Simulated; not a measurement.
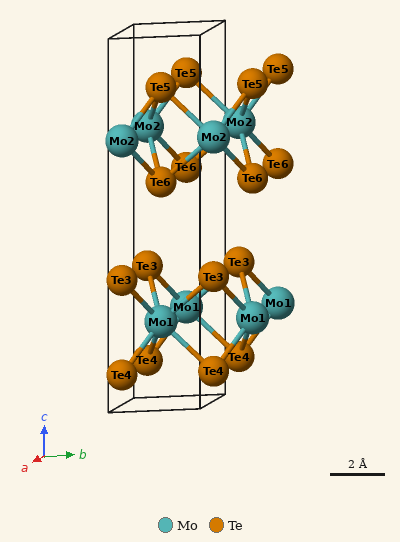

The structure as given in the input (ball-and-stick view of the cell of the calculation, repeated 2 × 2 × 1, seen slightly off an axis; atoms are numbered from 1 in the order of the input). Near neighbours in the crystal (not all of them lie inside the picture): Mo has 6 Te at 2.72 Å; Te has 3 Mo at 2.72 Å.

**Single-point calculation, with input and output: MoTe$_{2}$**

MoTe$_{2}$ (P6₃/mmc, 6 atoms in the cell), computed with DFT, PBEsol, plane waves, PAW.

The structure was built on a prototype by a generator. The run did not end well. The geometry comes from this level: r2scan-rvv10. It belongs to a series of runs on one base structure; here: drawn settings. Figures and captions count atoms from 1; the log counts them from 0 in places.

## Input file
```yaml
crystal:
  lattice:
    - [3.5421311219, 0.0, 0.0]
    - [-1.771065561, 3.0675755351, 0.0]
    - [0.0, 0.0, 14.176671853]
  atoms:
    - { symbol: Mo, position: [0.3333333333, 0.6666666667, 0.25] }
    - { symbol: Mo, position: [0.6666666667, 0.3333333333, 0.75] }
    - { symbol: Te, position: [0.6666666667, 0.3333333333, 0.3765845064] }
    - { symbol: Te, position: [0.6666666667, 0.3333333333, 0.1234154936] }
    - { symbol: Te, position: [0.3333333333, 0.6666666667, 0.8765845064] }
    - { symbol: Te, position: [0.3333333333, 0.6666666667, 0.6234154936] }
kpoints:
  mp_grid: { grid: [6, 6, 2] }
hamiltonian:
  xc: pbesol
scf:
  occupations: { method: fixed }
output:
  optics:
    e_range: [2, 30]
    de: 0.2
    sigma: 0.05
    scissors: 0.6
    scheme: gaussian
    bands: { spectra_wanted_up_to: 30 }
  write_density: true
  write_potential: true
  elf: true
  volumetric_format: npy
```

Machine: 4 threads of Arm Neoverse V1, 24 GiB of memory available, shared host.

Run as:
```bash
dft run input.yaml --threads 4 --pin off --max-ram 5529MiB --backend cpu --events-out ev --progress --plain --runs-dir out
```

## The program's output
```
Engine: dft, aarch64-unknown-linux-gnu
Pseudopotentials: kind: paw
Pseudopotential: Mo, paw, valence charge 14, recommended cutoff 420 eV (normal), Mo.paw
Pseudopotential: Te, paw, valence charge 16, recommended cutoff 420 eV (normal), Te.paw
Functional definition: PBEsol
  exchange = pbesol_x
  correlation = pbesol_c
Crystal: 6 atoms, lattice volume = 154.040 Å³
Basis set: ecut = 420 eV, 2981 PW (Γ)
Bands: 56, of which v1, the nominal top of the filled ones, is band 46 counted from 1 (45 counted from 0)
Symmetry: 24 space group operations
Space group: P63/mmc (ITA 194), of the structure as read, at distance tolerance 5.4e-5 Å
k-points: 14 of 72
Non-local potential: Mo, projectors of the file, l = 0: 3, l = 1: 2, l = 2: 2, l = 3: 1
Non-local potential: Te, projectors of the file, l = 0: 2, l = 1: 2, l = 2: 2, l = 3: 2
PAW form: soft (Blöchl's): semilocal exchange-correlation on the pseudo side does not see the compensation charge
PAW frozen core: Mo, regenerated for the run's functional, and the local potential with it (the file was generated under x = pbe(κ = 0.804, μ = 0.2195149727645171), c = pbe(β = 0.06672455060314922))
PAW frozen core: Te, regenerated for the run's functional, and the local potential with it (the file was generated under x = pbe(κ = 0.804, μ = 0.2195149727645171), c = pbe(β = 0.06672455060314922))
PAW one-centre angular grid: Mo, 590 points (default); XC on 64 Gauss nodes
PAW one-centre angular grid: Te, 590 points (default); XC on 64 Gauss nodes
Initial density: superposition of atomic densities (neutral atoms: chi_scale 0, normalization atom), corrected by the library's trained network
Initial wavefunctions: pseudopotential atomic-orbital guess
Functional: x = pbesol(κ = 0.804, μ = 0.12345679012345678), c = pbesol(β = 0.046)
SCF iter   1: F=—  HF=-37402.679277 eV  |F-HF|=—  |Δ(HF+E_count)|=         —  Δρ=5.28e-3  dr2=3.24e-2  ethr=1.77e-3  ⟨swp⟩=5.0  Hψ=2460  notcnv=0  defer=95
preconditioner: auto → Resta (q_TF=auto, 2.504 Å⁻¹)  ε∞=6.8  [insulator: Δε(μ)=0.854 eV  Ē_g=7.423 eV  n_scr=52 (ndim 8)  ℏωp=18.0 eV  f_vac=0.026  ε∞_Penn≈6.8]
SCF iter   2: F=—  HF=-37402.680912 eV  |F-HF|=—  |Δ(HF+E_count)|=   1.64e-3  Δρ=2.82e-3  dr2=1.01e-2  ethr=3.52e-5  ⟨swp⟩=2.6  Hψ=1193  notcnv=0  defer=110
SCF iter   3: F=—  HF=-37402.681700 eV  |F-HF|=—  |Δ(HF+E_count)|=   7.88e-4  Δρ=1.64e-3  dr2=2.30e-3  ethr=1.10e-5  ⟨swp⟩=2.1  Hψ=889  notcnv=0  defer=110
SCF iter   4: F=—  HF=-37402.682503 eV  |F-HF|=—  |Δ(HF+E_count)|=   8.03e-4  Δρ=4.50e-4  dr2=1.97e-4  ethr=2.50e-6  ⟨swp⟩=2.0  Hψ=934  notcnv=0  defer=110
SCF iter   5: F=—  HF=-37402.682644 eV  |F-HF|=—  |Δ(HF+E_count)|=   1.41e-4  Δρ=8.19e-5  dr2=2.14e-5  ethr=2.14e-7  ⟨swp⟩=2.0  Hψ=978  notcnv=0  defer=71
SCF iter   6: F=—  HF=-37402.682660 eV  |F-HF|=—  |Δ(HF+E_count)|=   1.61e-5  Δρ=1.81e-5  dr2=8.08e-7  ethr=2.33e-8  ⟨swp⟩=2.0  Hψ=972  notcnv=0  defer=52
SCF iter   7: F=—  HF=-37402.682657 eV  |F-HF|=—  |Δ(HF+E_count)|=   2.58e-6  Δρ=5.27e-6  dr2=5.15e-8  ethr=8.79e-10  ⟨swp⟩=2.0  Hψ=994  notcnv=0  defer=46
SCF iter   8: F=—  HF=-37402.682657 eV  |F-HF|=—  |Δ(HF+E_count)|=   1.31e-8  Δρ=1.37e-6  dr2=3.60e-9  ethr=5.60e-11  ⟨swp⟩=2.0  Hψ=1358  notcnv=0  defer=46
SCF iter   9: F=—  HF=-37402.682657 eV  |F-HF|=—  |Δ(HF+E_count)|=  5.38e-10  Δρ=2.85e-7  dr2=1.66e-10  ethr=3.91e-12  ⟨swp⟩=2.0  Hψ=1237  notcnv=0  defer=46
SCF iter  10: F=-37402.682657 eV  HF=-37402.682657 eV  |F-HF|=7.28e-12  |Δ(HF+E_count)|=  7.28e-11  Δρ=4.96e-8  dr2=3.44e-12  ethr=1.00e-12  ⟨swp⟩=10.5  Hψ=3011  notcnv=0
SCF 1 converged in 10 iterations: F = -37402.682657 eV  dr2 = 3.44e-12
  greatest PAW one-centre occupation: 0.999 electrons in one spin orbital (limit 2), on the Mo atom at site 1 (counted from 0), in its partial waves of l = 0
```

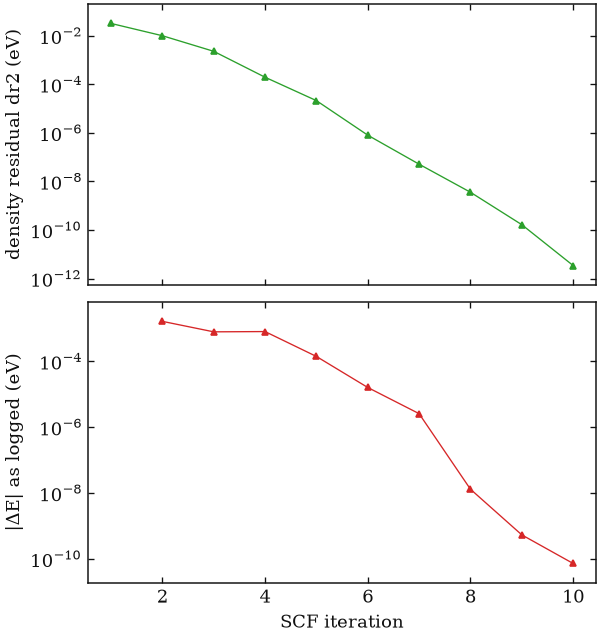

Convergence of the self-consistent field: density residual dr2 and size of the energy change against the SCF iteration. The run ended after 10 iterations.

```
NSCF: frozen V_eff on 14 k-points
Optics k sum: 0 of 14 k-points
Optics k sum: 1 of 14 k-points
Optics k sum: 2 of 14 k-points
Optics k sum: 3 of 14 k-points
Optics k sum: 4 of 14 k-points
Optics k sum: 5 of 14 k-points
Optics k sum: 6 of 14 k-points
Optics k sum: 7 of 14 k-points
Optics k sum: 8 of 14 k-points
Optics k sum: 9 of 14 k-points
Optics k sum: 10 of 14 k-points
Optics k sum: 11 of 14 k-points
Optics k sum: 12 of 14 k-points
Optics k sum: 13 of 14 k-points
Optics k sum: 14 of 14 k-points
Optics k sum: 0 of 14 k-points
```

## What the run reported

| quantity | value |
| --- | --- |
| outcome | stopped at the time limit |
| space group (tolerance 0.01 Å) | P6₃/mmc (194) |
| wall time | 2.1 min (CPU time 7.7 min) |
| peak memory | 1.6 GiB |

## What went wrong

Settings chosen away from the usual ones: drawn settings. The run was cut off by its time limit, so the output is incomplete.
